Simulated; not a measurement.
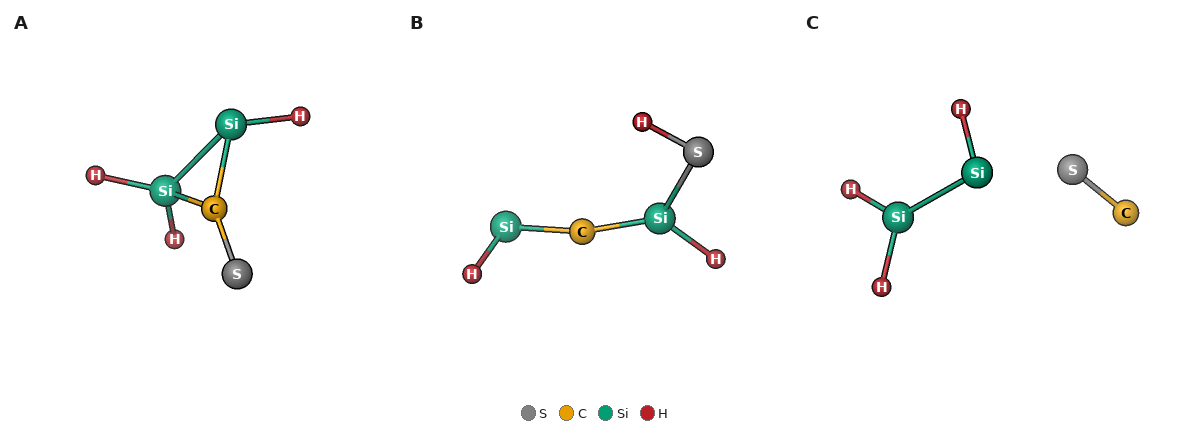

3 stationary structures of one formula. Charge −1, singlet. Geometries: PBE0-D4/def2-TZVPD. Electronic energies: RHF-CCSD(T) (frozen core)/def2-TZVPPD, without zero-point energy. No frequency run is at hand to confirm each as a minimum. Each is one conformer, not always the lowest.

**Which is lowest in energy, and by how much?**

A is lowest (C1); B lies 5.0 kcal/mol above it (C1), C lies 43.3 kcal/mol above it (C1).

Timing: 3 timed runs behind this (CCSD(T)/def2-TZVPPD; inputs of 7 atoms) needed 2.2 to 2.4 min of wall time each, on 2 threads of Arm Neoverse V1. The hosts were shared, and the program was a development build.
